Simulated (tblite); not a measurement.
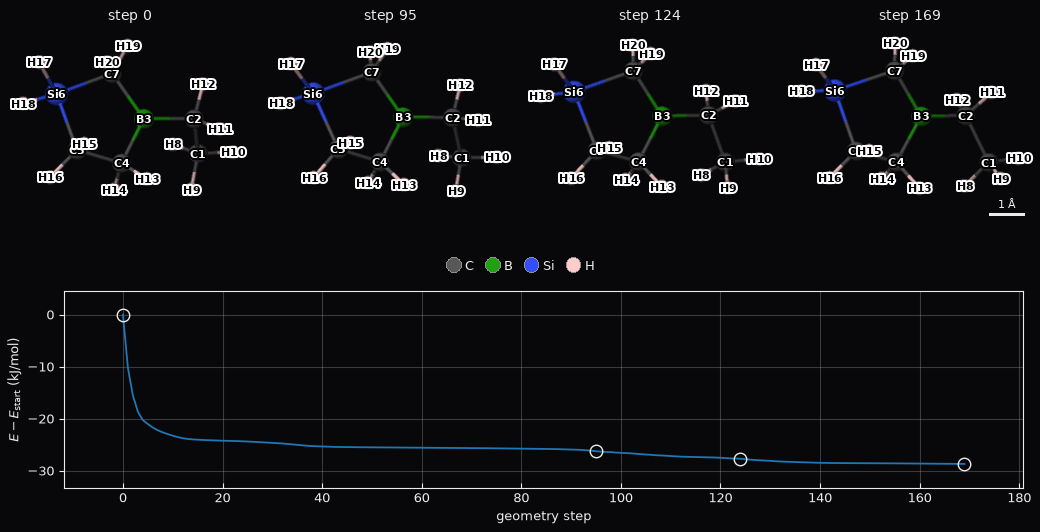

Frames of a relaxation of C5H13BSi, marked on the history of the run. The picture is a ball-and-stick view, seen at a tilt.

All numbers below come from GFN2-xTB geometry optimisation, gas phase (tblite). 

Q: Describe the path.

A: The largest move after the best rigid fit is that of H8, 1.45 Å. Largest moves by element: H 1.45 Å, C 0.59 Å, B 0.20 Å, Si 0.19 Å. Near-neighbour distances that change, for instance: Si6–C7 1.855 → 1.906 Å, C4–H13 1.126 → 1.093 Å, C5–Si6 1.872 → 1.905 Å, C1–H9 1.114 → 1.088 Å. Bond angles that change, for instance: H19–C7–H20 111.8° → 105.1°, C5–Si6–C7 99.4° → 93.5°, C1–C2–B3 111.6° → 116.6°. Groups turn about C2–B3 by about 70°. The energy falls by 28.7 kJ/mol in 169 geometry steps. From step 0 to 95: H20 moves most (0.38 Å), energy −26.2 kJ/mol. From step 95 to 124: H atoms move most (0.68 Å), energy −1.44 kJ/mol. From step 124 to 169: H atoms move most (0.51 Å), energy −1.01 kJ/mol.

Timing: the GFN2-xTB geometry optimisation behind this (20 atoms in its input) took 3.8 s of wall time on one thread of Intel Xeon at 2.5 GHz, with a peak memory of 0.18 GiB. The host was shared with other jobs, which can slow a run.
